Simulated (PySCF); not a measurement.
**C5H7Cl (SMILES C=C1[C@@H](C)[C@@H]1Cl) at 3 levels**

Aim: a comparison of 3 runs (HF/STO-3G, HF/def2-SVP, r2SCAN/cc-pVDZ) of C5H7Cl. 

The results are computed with PySCF 2.14.0.

**1. The system as given**

C5H7Cl: 13 atoms, total charge 0, spin state singlet. As SMILES, `C=C1[C@@H](C)[C@@H]1Cl`. The shape is that of a GFN2-xTB optimisation.

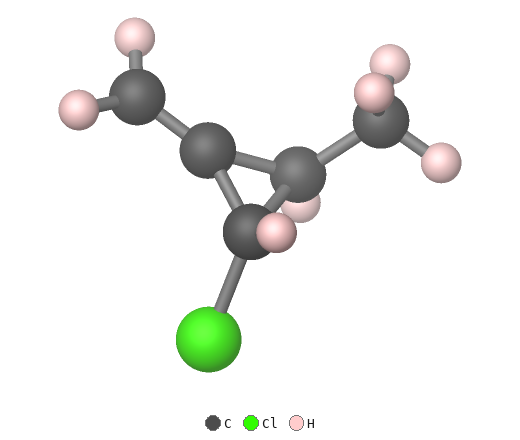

Viewed from a chosen angle; carbon dark grey, chlorine green, hydrogen pink.

**2. Energy and gradient at HF/STO-3G (run 1)**

Input file calc.py:

```python
import pyscf.grad
from pyscf import gto, scf

system = gto.M(
    atom='''
C       -2.031160      -0.413320      -0.389990
C       -0.734570      -0.444230      -0.220010
C        0.585840       0.177530      -0.394220
C        1.008760       1.370850       0.430360
C        0.434260      -1.178300       0.268080
Cl       0.972980      -2.622950      -0.595240
H       -2.517120       0.429490      -0.854220
H       -2.663010      -1.227880      -0.075470
H        0.989570       0.173820      -1.401530
H        2.091510       1.392920       0.538140
H        0.558960       1.329950       1.419430
H        0.690500       2.291010      -0.055590
H        0.613480      -1.278890       1.330260
''',
    max_memory=1860,
    charge=0,
    verbose=4,
    basis='sto-3g',
)

hf = scf.RHF(system)
hf.conv_tol = 1e-10
hf.kernel()
if not hf.converged:
    hf = hf.newton().run(hf.mo_coeff, hf.mo_occ)

e_final = hf.e_tot
print('E = %.10f Eh' % e_final)
grad = hf.Gradients().kernel()
hf.analyze()
```

Command:

```
$ OMP_NUM_THREADS=1 python calc.py
```

Standard output:

```text
PySCF version 2.14.0

[... 82 lines left out ...]
Nuclear Repulsion Energy =             269.192152393039123
[... 6 lines left out ...]
MO #1   energy= -103.6852350659    occ= 2
[... 4 lines left out ...]
MO #6   energy= -11.0469279109056  occ= 2
[... 4 lines left out ...]
MO #11  energy= -1.15511326999439  occ= 2
[... 4 lines left out ...]
MO #16  energy= -0.693418160741908 occ= 2
[... 4 lines left out ...]
MO #21  energy= -0.521953301565607 occ= 2
[... 4 lines left out ...]
MO #26  energy= -0.351898659623731 occ= 2
[... 4 lines left out ...]
MO #31  energy= 0.614708246555936  occ= 0
[... 4 lines left out ...]
MO #36  energy= 0.734726048772818  occ= 0
[... 4 lines left out ...]
MO #41  energy= 1.11647716587318   occ= 0
[... 18 lines left out ...]
pop of  3 C 2s            1.01092
pop of  3 C 2px           1.04594
pop of  3 C 2py           1.01046
pop of  3 C 2pz           1.02957
pop of  4 C 1s            1.99982
pop of  4 C 2s            1.04555
pop of  4 C 2px           1.11316
pop of  4 C 2py           0.86929
pop of  4 C 2pz           0.98497
pop of  5 Cl 1s           2.00000
pop of  5 Cl 2s           1.99993
pop of  5 Cl 3s           1.91370
pop of  5 Cl 2px          1.99996
pop of  5 Cl 2py          1.99978
pop of  5 Cl 2pz          1.99992
pop of  5 Cl 3px          1.91432
pop of  5 Cl 3py          1.48994
pop of  5 Cl 3pz          1.81439
pop of  6 H 1s            0.95050
pop of  7 H 1s            0.94871
pop of  8 H 1s            0.94725
pop of  9 H 1s            0.95747
pop of  10 H 1s           0.96068
pop of  11 H 1s           0.95711
pop of  12 H 1s           0.93876
 ** Mulliken atomic charges  **
charge of    0C =     -0.07732
charge of    1C =      0.00104
charge of    2C =     -0.02184
charge of    3C =     -0.09667
charge of    4C =     -0.01279
charge of    5Cl =     -0.13194
charge of    6H =      0.04950
charge of    7H =      0.05129
charge of    8H =      0.05275
charge of    9H =      0.04253
charge of   10H =      0.03932
charge of   11H =      0.04289
charge of   12H =      0.06124
Dipole moment(X, Y, Z, Debye): -0.78605,  2.24173,  0.88604
```

It took 5.1 s on 1 thread of Intel Xeon at 2.70GHz, shared host; peak memory 0.12 GiB.

**3. Energy and forces at HF/def2-SVP (run 2)**

Input file calc.py:

```python
import pyscf.grad
from pyscf import gto

molecule = gto.Mole()
molecule.atom = '''
C       -2.031160      -0.413320      -0.389990
C       -0.734570      -0.444230      -0.220010
C        0.585840       0.177530      -0.394220
C        1.008760       1.370850       0.430360
C        0.434260      -1.178300       0.268080
Cl       0.972980      -2.622950      -0.595240
H       -2.517120       0.429490      -0.854220
H       -2.663010      -1.227880      -0.075470
H        0.989570       0.173820      -1.401530
H        2.091510       1.392920       0.538140
H        0.558960       1.329950       1.419430
H        0.690500       2.291010      -0.055590
H        0.613480      -1.278890       1.330260
'''
molecule.max_memory = 1860
molecule.basis = 'def2-svp'
molecule.spin = 0
molecule.verbose = 3
molecule.build()

mf = molecule.RHF()
mf.conv_tol = 1e-10
mf.kernel()
if not mf.converged:
    mf = mf.newton().run(mf.mo_coeff, mf.mo_occ)

e_final = mf.e_tot
print('E = %.10f Eh' % e_final)
grad = mf.Gradients().kernel()
mf.analyze()
```

Command:

```
$ OMP_NUM_THREADS=1 python calc.py
```

Standard output:

```text
converged SCF energy = -652.554607471184
[... 11 lines left out ...]
MO #2   energy= -11.2966386828202  occ= 2
[... 10 lines left out ...]
MO #13  energy= -1.00010910660163  occ= 2
[... 10 lines left out ...]
MO #24  energy= -0.462207156578704 occ= 2
[... 10 lines left out ...]
MO #35  energy= 0.275251917876928  occ= 0
[... 10 lines left out ...]
MO #46  energy= 0.648893342507168  occ= 0
[... 10 lines left out ...]
MO #57  energy= 0.891463091436786  occ= 0
[... 10 lines left out ...]
MO #68  energy= 1.10507816072862   occ= 0
[... 10 lines left out ...]
MO #79  energy= 1.58929651081786   occ= 0
[... 10 lines left out ...]
MO #90  energy= 2.02992840119358   occ= 0
[... 10 lines left out ...]
MO #101 energy= 2.38130949998959   occ= 0
[... 10 lines left out ...]
MO #112 energy= 2.89932186548788   occ= 0
[... 10 lines left out ...]
MO #123 energy= 3.70291037014001   occ= 0
[... 14 lines left out ...]
Dipole moment(X, Y, Z, Debye): -0.50773,  1.95242,  0.74839
```

Run time: 29 s. Hardware: 1 thread of Intel Xeon at 2.70GHz, shared host; peak memory 0.34 GiB.

**4. Energy and forces at r2SCAN/cc-pVDZ (run 3)**

Input file input.py:

```python
from pyscf import gto, dft

mol = gto.M(
    atom='''
C       -2.031160      -0.413320      -0.389990
C       -0.734570      -0.444230      -0.220010
C        0.585840       0.177530      -0.394220
C        1.008760       1.370850       0.430360
C        0.434260      -1.178300       0.268080
Cl       0.972980      -2.622950      -0.595240
H       -2.517120       0.429490      -0.854220
H       -2.663010      -1.227880      -0.075470
H        0.989570       0.173820      -1.401530
H        2.091510       1.392920       0.538140
H        0.558960       1.329950       1.419430
H        0.690500       2.291010      -0.055590
H        0.613480      -1.278890       1.330260
''',
    verbose=4,
    basis='cc-pvdz',
    max_memory=1860,
)

mf = dft.RKS(mol)
mf.xc = 'r2scan'
mf.grids.level = 5
mf.conv_tol = 1e-10
mf.kernel()
if not mf.converged:
    mf = mf.newton().run(mf.mo_coeff, mf.mo_occ)

energy = mf.e_tot
print(f'total energy: {energy:.8f} hartree')
grad = mf.nuc_grad_method().kernel()
dip = mf.dip_moment()
pop, q = mf.mulliken_pop()
```

Command:

```
$ OMP_NUM_THREADS=1 python input.py
```

Standard output:

```text
PySCF version 2.14.0

[... 86 lines left out ...]
converged SCF energy = -654.738277491393
total energy: -654.73827749 hartree
[... 12 lines left out ...]
Dipole moment(X, Y, Z, Debye): -0.44642,  1.96319,  0.69331
[... 98 lines left out ...]
pop of  7 H 2pz           0.00850
pop of  8 H 1s            0.74982
pop of  8 H 2s            0.17713
pop of  8 H 2px           0.00870
pop of  8 H 2py           0.00526
pop of  8 H 2pz           0.01793
pop of  9 H 1s            0.74868
pop of  9 H 2s            0.17273
pop of  9 H 2px           0.01855
pop of  9 H 2py           0.00668
pop of  9 H 2pz           0.00730
pop of  10 H 1s           0.74964
pop of  10 H 2s           0.18825
pop of  10 H 2px          0.00932
pop of  10 H 2py          0.00669
pop of  10 H 2pz          0.01653
pop of  11 H 1s           0.74848
pop of  11 H 2s           0.17319
pop of  11 H 2px          0.00846
pop of  11 H 2py          0.01508
pop of  11 H 2pz          0.00910
pop of  12 H 1s           0.74718
pop of  12 H 2s           0.14867
pop of  12 H 2px          0.00774
pop of  12 H 2py          0.00500
pop of  12 H 2pz          0.01963
 ** Mulliken atomic charges  **
charge of    0C =     -0.02841
charge of    1C =     -0.00057
charge of    2C =     -0.09010
charge of    3C =      0.01858
charge of    4C =     -0.10773
charge of    5Cl =     -0.10364
charge of    6H =      0.03709
charge of    7H =      0.04052
charge of    8H =      0.04116
charge of    9H =      0.04605
charge of   10H =      0.02957
charge of   11H =      0.04569
charge of   12H =      0.07178
```

Run time: 2.4 min. Hardware: 1 thread of Intel Xeon at 2.70GHz, shared host; peak memory 1.3 GiB.

**5. Overview of the runs**

| run | level | integration grid | energy (Eh) | dipole moment (D) | HOMO energy (eV) | LUMO energy (eV) | wall time |
| --- | --- | --- | --- | --- | --- | --- | --- |
| 1 | HF/STO-3G | – | -645.594136 | 2.54 | -9.08 | 7.14 | 5.1 s |
| 2 | HF/def2-SVP | – | -652.554607 | 2.15 | -10.29 | 3.58 | 29 s |
| 3 | r2SCAN/cc-pVDZ | 5 | -654.738277 | 2.13 | -6.51 | -1.28 | 2.4 min |

**6. Outcome**

| quantity | value |
| --- | --- |
| run 3: total energy | -654.73828 Eh |
| run 3: dipole moment | 2.13 D |
| run 3: HOMO energy | -6.51 eV |
| run 3: LUMO energy | -1.28 eV |
| run 3: HOMO–LUMO gap | 5.23 eV |
| run 3: largest force on an atom | 1.055 eV/Å |

**Reading.** The dipole moment (its size) runs from 2.13 D (r2SCAN/cc-pVDZ) to 2.54 D (HF/STO-3G). The two ends differ in method and basis. The HOMO–LUMO gap runs from 5.23 eV (r2SCAN/cc-pVDZ) to 16.22 eV (HF/STO-3G). In run 1 the basis is minimal, so the values are rough. All runs together took 3 min, the longest 2.4 min.
